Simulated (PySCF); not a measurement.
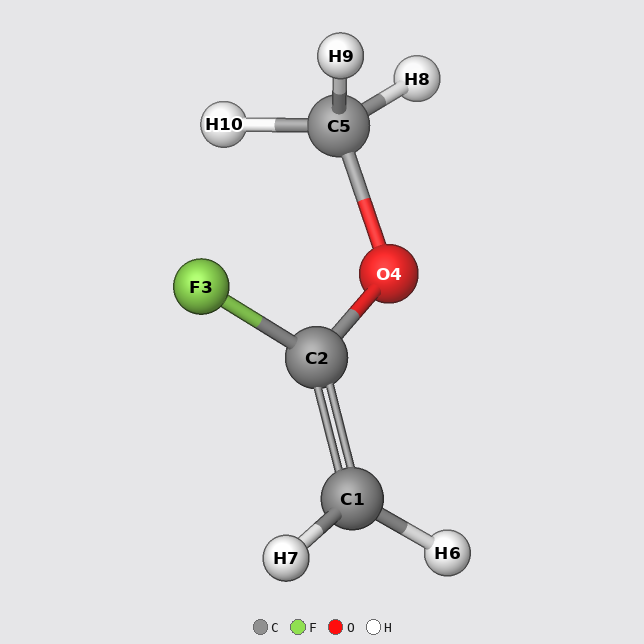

Atoms carry their numbers in the input. The geometry was computed by an optimisation with PBE0-D3(BJ)/def2-SVP. No frequency run is at hand to confirm it as a minimum.

Which atoms are bonded, and how long are the bonds?

```json
{"bond": "C1–C2", "length (Å)": "1.332", "order": "double"}
{"bond": "C1–H6", "length (Å)": "1.088", "order": "single"}
{"bond": "C1–H7", "length (Å)": "1.088", "order": "single"}
{"bond": "C2–F3", "length (Å)": "1.332", "order": "single"}
{"bond": "C2–O4", "length (Å)": "1.330", "order": "single"}
{"bond": "O4–C5", "length (Å)": "1.411", "order": "single"}
{"bond": "C5–H8", "length (Å)": "1.096", "order": "single"}
{"bond": "C5–H9", "length (Å)": "1.101", "order": "single"}
{"bond": "C5–H10", "length (Å)": "1.102", "order": "single"}
```

Timing: the PBE0-D3(BJ)/def2-SVP geometry optimisation behind this (10 atoms in its input) took 24 s of wall time on one thread of Arm Neoverse V2, with a peak memory of 0.39 GiB. The host was shared with other jobs.
